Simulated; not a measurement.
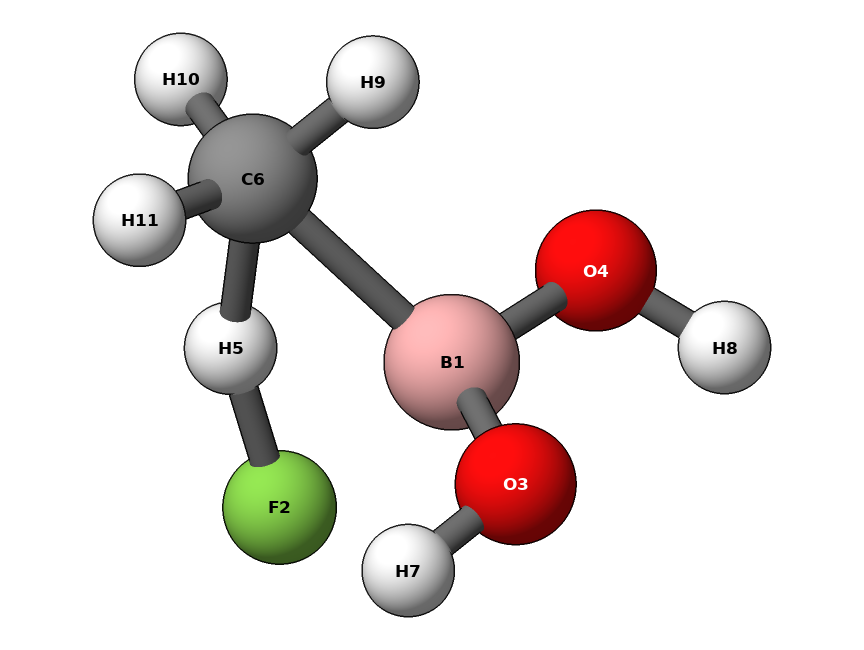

The questions are on Mulliken charges. Computed geometry: PBE0-D4/def2-TZVP saddle-point search. Properties computed with RKS PBE0-D4/def2-TZVP.

### Which atom carries the highest charge (most positive or least negative)?

H5 (0.39 e).

### And the lowest?

C6 (−0.62 e).

List the Mulliken charges.

| atom | value (e) |
| --- | --- |
| B1 | 0.27 |
| F2 | −0.31 |
| O3 | −0.46 |
| O4 | −0.46 |
| H5 | 0.39 |
| C6 | −0.62 |
| H7 | 0.33 |
| H8 | 0.34 |
| H9 | 0.20 |
| H10 | 0.17 |
| H11 | 0.16 |

Mulliken values depend strongly on the basis set and can even reverse the polarity of a bond.

The run behind this (11 atoms in its input) took 2.1 min of wall time on 4 threads (processor not recorded). The program was a development build.
